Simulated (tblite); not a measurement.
**Geometry relaxation, with input and output: C3H9OSi2**

System: C3H9OSi2, multiplicity 2.
Method: GFN2-xTB geometry optimisation, gas phase (tblite 0.8.0).

It belongs to a series of runs on one base structure; here: H removed from Si.

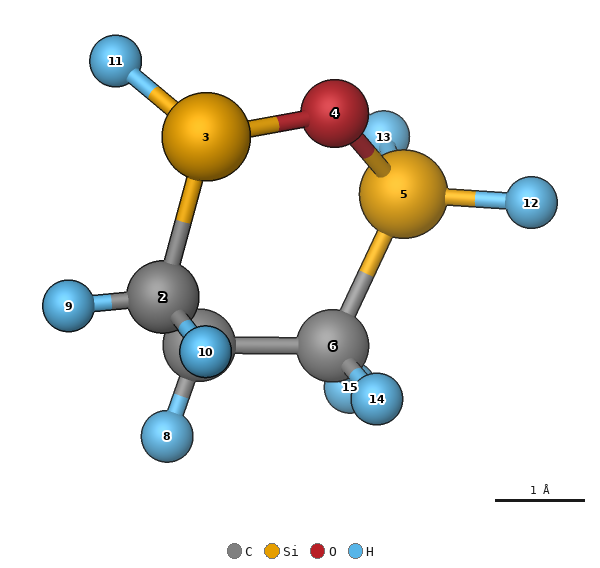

The starting structure (ball-and-stick view, seen at a tilt; atoms are numbered from 1 in the order of the input). Bond lengths as drawn: C–C 1.53 to 1.55 Å, C–H 1.08 to 1.11 Å, C–Si 1.90 Å, H–Si 1.48 to 1.49 Å and O–Si 1.67 to 1.69 Å.

**Input**
```
{"job": {"kind": "relax", "xc": "GFN2-xTB", "basis": "xTB"}, "charge": 0, "multiplicity": 2}
C     -1.021900    -0.511000    -0.406800
C     -1.330500     0.870700     0.220900
Si     0.115200     2.106700     0.145700
O      1.526800     1.240800     0.320000
Si     1.805600    -0.416600     0.177000
C      0.118000    -1.277600     0.268300
H     -0.818200    -0.381600    -1.480300
H     -1.932300    -1.115500    -0.331100
H     -2.191700     1.307900    -0.262300
H     -1.595900     0.724000     1.289200
H      0.113900     2.712700    -1.213300
H      2.699700    -0.890000     1.253900
H      2.414300    -0.670500    -1.146000
H     -0.117700    -1.431600     1.325800
H      0.210400    -2.260500    -0.183000
```

The first line tells a small driver script what to run in tblite; the rest is the geometry in Å.

Command:
```bash
OMP_NUM_THREADS=1 python <driver script> task.json out
```

**What the program printed**
```
step      E/eV     max force
  0    -505.30667    1.140
  1    -505.36132    0.645
  2    -505.38904    0.424
  3    -505.39969    0.426
  4    -505.41479    0.245
  5    -505.42226    0.246
  6    -505.43386    0.226
  7    -505.43988    0.224
  8    -505.44516    0.168
  9    -505.44836    0.119
 10    -505.45070    0.103
 11    -505.45252    0.106
 12    -505.45404    0.102
 13    -505.45502    0.077
 14    -505.45555    0.045
 15    -505.45590    0.050
 16    -505.45626    0.044
 17    -505.45667    0.049
 18    -505.45706    0.050
 19    -505.45742    0.053
 20    -505.45778    0.049
 21    -505.45816    0.049
 22    -505.45849    0.045
 23    -505.45870    0.029
 24    -505.45884    0.036
 25    -505.45898    0.038
 26    -505.45918    0.039
 27    -505.45937    0.035
 28    -505.45951    0.021
 29    -505.45960    0.024
 30    -505.45968    0.024
 31    -505.45976    0.025
 32    -505.45983    0.020
 33    -505.45989    0.016
 34    -505.45993    0.016
 35    -505.45998    0.018
 36    -505.46003    0.018
 37    -505.46008    0.014
 38    -505.46011    0.016
 39    -505.46013    0.016
 40    -505.46015    0.011
 41    -505.46016    0.013
 42    -505.46018    0.011
 43    -505.46019    0.009
```

**Trajectory as extended XYZ (Å, eV, eV/Å), 7 of the 44 frames kept, from step=0 to step=43**
```
15
Properties=species:S:1:pos:R:3:forces:R:3 step=0 energy=-505.30667
C    -1.0219   -0.5110   -0.4068   -0.1780   0.3140   0.0030
C    -1.3305    0.8707    0.2209    0.3330  -0.4520   0.8360
Si    0.1152    2.1067    0.1457    0.5500  -0.3330  -0.5100
O     1.5268    1.2408    0.3200   -0.2610  -1.0960  -0.1730
Si    1.8056   -0.4166    0.1770    0.1680   1.0270  -0.1270
C     0.1180   -1.2776    0.2683    0.1130   0.3500   0.1740
H    -0.8182   -0.3816   -1.4803    0.0940  -0.0090   0.2360
H    -1.9323   -1.1155   -0.3311   -0.0460  -0.0050  -0.0340
H    -2.1917    1.3079   -0.2623   -0.2790   0.0220  -0.1220
H    -1.5959    0.7240    1.2892   -0.0610  -0.1130  -0.5120
H     0.1139    2.7127   -1.2133    0.2070  -0.0550   0.3110
H     2.6997   -0.8900    1.2539   -0.2270   0.3400  -0.1480
H     2.4143   -0.6705   -1.1460   -0.0970   0.2040   0.1950
H    -0.1177   -1.4316    1.3258   -0.1910  -0.0430  -0.0960
H     0.2104   -2.2605   -0.1830   -0.1250  -0.1510  -0.0340
15
Properties=species:S:1:pos:R:3:forces:R:3 step=7 energy=-505.43988
C    -1.0246   -0.5029   -0.3917   -0.0640   0.0080  -0.0660
C    -1.3268    0.8510    0.2542   -0.0270  -0.0020   0.0440
Si    0.1392    2.0532    0.1091    0.0840   0.1090   0.0760
O     1.5169    1.1745    0.2839   -0.0690   0.0480  -0.0770
Si    1.8014   -0.4237    0.1493    0.1070   0.1920  -0.0030
C     0.1130   -1.2666    0.2783   -0.0170  -0.0870   0.0130
H    -0.7922   -0.3623   -1.4492    0.0140   0.0320  -0.0760
H    -1.9337   -1.1105   -0.3364   -0.0430  -0.0510  -0.0590
H    -2.1887    1.2906   -0.2462   -0.0900   0.0240  -0.0060
H    -1.6251    0.6806    1.2902    0.0310   0.0110   0.0370
H     0.1945    2.7113   -1.2019    0.1040  -0.0770   0.0300
H     2.6730   -0.7918    1.2549    0.0440   0.0480   0.0670
H     2.4174   -0.6164   -1.1603   -0.0030  -0.0260  -0.0680
H    -0.1519   -1.4295    1.3220   -0.0010  -0.0190   0.1230
H     0.1831   -2.2495   -0.1781   -0.0710  -0.2100  -0.0330
15
Properties=species:S:1:pos:R:3:forces:R:3 step=14 energy=-505.45555
C    -1.0254   -0.5054   -0.3954   -0.0120   0.0160  -0.0320
C    -1.3313    0.8477    0.2608   -0.0090  -0.0250   0.0170
Si    0.1339    2.0614    0.1223    0.0100  -0.0100  -0.0090
O     1.5089    1.1778    0.2570   -0.0100  -0.0130   0.0240
Si    1.8024   -0.4176    0.1415   -0.0360   0.0110   0.0040
C     0.1108   -1.2824    0.2775   -0.0440   0.0070   0.0010
H    -0.7842   -0.3496   -1.4501    0.0290   0.0100  -0.0300
H    -1.9374   -1.1143   -0.3629    0.0180   0.0060  -0.0070
H    -2.2019    1.2872   -0.2298   -0.0120  -0.0110   0.0060
H    -1.6207    0.6733    1.2993    0.0290  -0.0060   0.0230
H     0.2500    2.6926   -1.1941   -0.0020   0.0210  -0.0110
H     2.6747   -0.7412    1.2649    0.0090   0.0160  -0.0040
H     2.4129   -0.6100   -1.1738   -0.0110  -0.0410   0.0000
H    -0.1519   -1.4332    1.3271    0.0170   0.0190   0.0290
H     0.1547   -2.2783   -0.1662    0.0220   0.0000  -0.0090
15
Properties=species:S:1:pos:R:3:forces:R:3 step=22 energy=-505.45849
C    -1.0231   -0.5039   -0.4047   -0.0010   0.0200  -0.0100
C    -1.3316    0.8436    0.2630   -0.0010  -0.0290   0.0080
Si    0.1287    2.0630    0.1157    0.0020  -0.0060   0.0100
O     1.5002    1.1761    0.2657    0.0060   0.0020  -0.0250
Si    1.7957   -0.4178    0.1420   -0.0170   0.0200   0.0120
C     0.1062   -1.2821    0.2795   -0.0350   0.0150  -0.0070
H    -0.7664   -0.3385   -1.4556    0.0070  -0.0050   0.0070
H    -1.9366   -1.1123   -0.3892    0.0420   0.0170  -0.0010
H    -2.2149    1.2773   -0.2097   -0.0010  -0.0020   0.0130
H    -1.5968    0.6610    1.3073    0.0070  -0.0030  -0.0100
H     0.2600    2.7005   -1.1960   -0.0140   0.0030  -0.0130
H     2.6779   -0.7184    1.2611    0.0260  -0.0190   0.0260
H     2.3961   -0.6404   -1.1727   -0.0010   0.0040  -0.0190
H    -0.1544   -1.4205    1.3318   -0.0200  -0.0130  -0.0120
H     0.1544   -2.2795   -0.1602   -0.0020  -0.0040   0.0220
15
Properties=species:S:1:pos:R:3:forces:R:3 step=29 energy=-505.45960
C    -1.0175   -0.4993   -0.4117    0.0000  -0.0090   0.0080
C    -1.3301    0.8417    0.2655    0.0030  -0.0160  -0.0030
Si    0.1272    2.0640    0.1121    0.0040   0.0020   0.0120
O     1.5003    1.1776    0.2559    0.0030  -0.0040  -0.0110
Si    1.7951   -0.4178    0.1474   -0.0150   0.0000  -0.0010
C     0.1032   -1.2793    0.2829   -0.0070  -0.0090   0.0040
H    -0.7520   -0.3315   -1.4602    0.0030   0.0080   0.0220
H    -1.9287   -1.1091   -0.4037   -0.0010   0.0060  -0.0180
H    -2.2211    1.2727   -0.1945    0.0070   0.0080   0.0010
H    -1.5838    0.6495    1.3110    0.0070   0.0030  -0.0080
H     0.2532    2.7032   -1.1996   -0.0130  -0.0040  -0.0070
H     2.6841   -0.7173    1.2638   -0.0070  -0.0020  -0.0020
H     2.3842   -0.6491   -1.1724    0.0060   0.0060   0.0050
H    -0.1711   -1.4179    1.3314    0.0060   0.0150   0.0090
H     0.1524   -2.2795   -0.1501    0.0040  -0.0040  -0.0110
15
Properties=species:S:1:pos:R:3:forces:R:3 step=36 energy=-505.46003
C    -1.0159   -0.4985   -0.4130    0.0120  -0.0080  -0.0010
C    -1.3273    0.8400    0.2681   -0.0070  -0.0060   0.0010
Si    0.1275    2.0642    0.1121    0.0000   0.0030   0.0050
O     1.5012    1.1778    0.2462    0.0050  -0.0060   0.0040
Si    1.7918   -0.4188    0.1481    0.0100  -0.0070  -0.0060
C     0.1000   -1.2808    0.2857    0.0180   0.0000   0.0030
H    -0.7410   -0.3249   -1.4574    0.0010   0.0050  -0.0070
H    -1.9279   -1.1069   -0.4175   -0.0030   0.0080   0.0000
H    -2.2188    1.2731   -0.1884   -0.0080   0.0060   0.0000
H    -1.5771    0.6454    1.3134   -0.0060   0.0010   0.0090
H     0.2420    2.7009   -1.2017   -0.0060   0.0030  -0.0090
H     2.6815   -0.7181    1.2645   -0.0140   0.0040  -0.0040
H     2.3830   -0.6499   -1.1707    0.0040  -0.0040   0.0030
H    -0.1750   -1.4140    1.3348    0.0030  -0.0030  -0.0040
H     0.1517   -2.2815   -0.1463   -0.0090   0.0040   0.0060
15
Properties=species:S:1:pos:R:3:forces:R:3 step=43 energy=-505.46019
C    -1.0133   -0.4970   -0.4134   -0.0040   0.0000   0.0000
C    -1.3274    0.8397    0.2702    0.0010   0.0050   0.0010
Si    0.1277    2.0637    0.1122   -0.0020   0.0030  -0.0010
O     1.5015    1.1765    0.2430   -0.0020  -0.0010  -0.0050
Si    1.7926   -0.4202    0.1458    0.0040  -0.0050   0.0020
C     0.1008   -1.2813    0.2861    0.0020   0.0030  -0.0030
H    -0.7359   -0.3207   -1.4570    0.0020   0.0040   0.0010
H    -1.9261   -1.1037   -0.4226   -0.0050  -0.0070   0.0020
H    -2.2192    1.2737   -0.1853    0.0010  -0.0030  -0.0010
H    -1.5776    0.6441    1.3155    0.0010  -0.0030   0.0020
H     0.2342    2.6995   -1.2036    0.0000  -0.0030   0.0030
H     2.6765   -0.7178    1.2666    0.0010   0.0000   0.0020
H     2.3866   -0.6527   -1.1713    0.0020  -0.0030   0.0040
H    -0.1735   -1.4129    1.3356    0.0010   0.0030  -0.0040
H     0.1487   -2.2830   -0.1438   -0.0010   0.0050  -0.0020
```

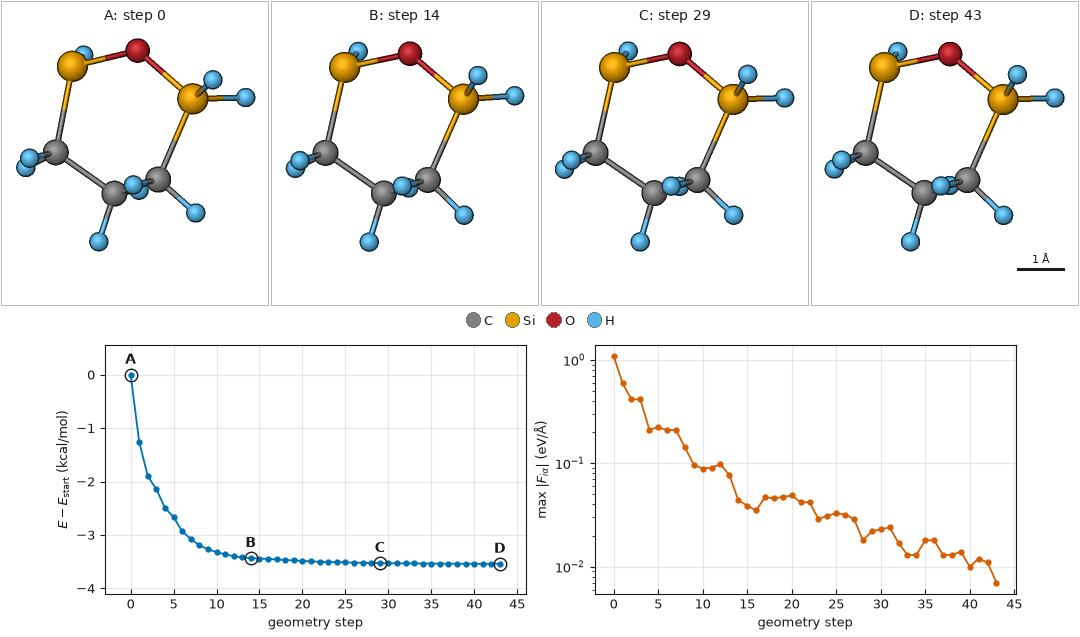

Frames of the relaxation (ball-and-stick view, seen at a tilt) above the curves, on which the letters mark them (steps are counted from 0).

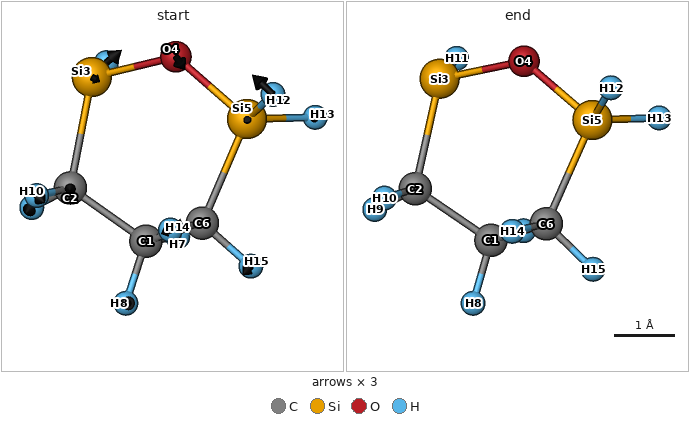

Before (left) and after (right) the relaxation, at one scale (ball-and-stick view, seen at a tilt). The black arrows give the displacements, magnified 3 times. The atom that moves furthest after the best rigid fit is H12 (0.17 Å). By element the largest moves are H 0.17 Å, O 0.10 Å, C 0.06 Å, Si 0.06 Å. Distances before and after: O4–Si5 1.687 → 1.626 Å, Si3–O4 1.665 → 1.641 Å, Si3–H11 1.488 → 1.465 Å, Si5–H12 1.478 → 1.458 Å. Among the angles that change: C2–Si3–H11 107.4° → 114.1°, O4–Si5–H12 110.7° → 105.2°, H12–Si5–H13 110.4° → 114.4°. The energy falls by 3.54 kcal/mol in 43 geometry steps. Largest force component: 1.1 eV/Å at the start, 0.007 eV/Å at the end. (Atoms are counted from 1 in the order of the input.)

**Results in brief**

- outcome: converged
- total energy: −505.4602 eV
- hardware: 1 CPU thread, shared host
- peak memory: 0.18 GiB

Time and hardware: the GFN2-xTB geometry optimisation behind this (15 atoms in its input) needed 0.27 s of wall time on one thread of Arm Neoverse V1. The machine was shared, so the time is rough.
